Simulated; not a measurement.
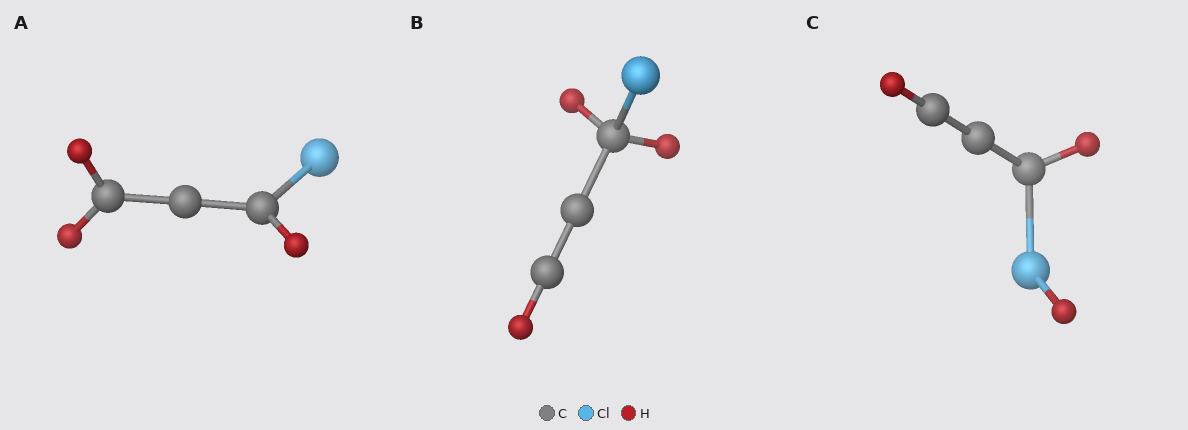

3 stationary structures of one formula. Geometries: PBE0-D4/def2-TZVP. Electronic energies: r2SCAN-D4/def2-TZVPP, without zero-point energy. No frequency run is at hand to confirm each as a minimum. Each is one conformer, not always the lowest.

Rank them by energy, lowest first.

Answer. A is lowest (Cs); B lies 5.5 kcal/mol above it (Cs), C lies 85.3 kcal/mol above it (C1).

Timing: 3 timed runs behind this (r2SCAN-D4/def2-TZVPP; inputs of 7 atoms) took 3.8 to 4.5 s of wall time each, on 2 threads of Arm Neoverse V1. The hosts were shared, so the times are rough. The program was a development build.
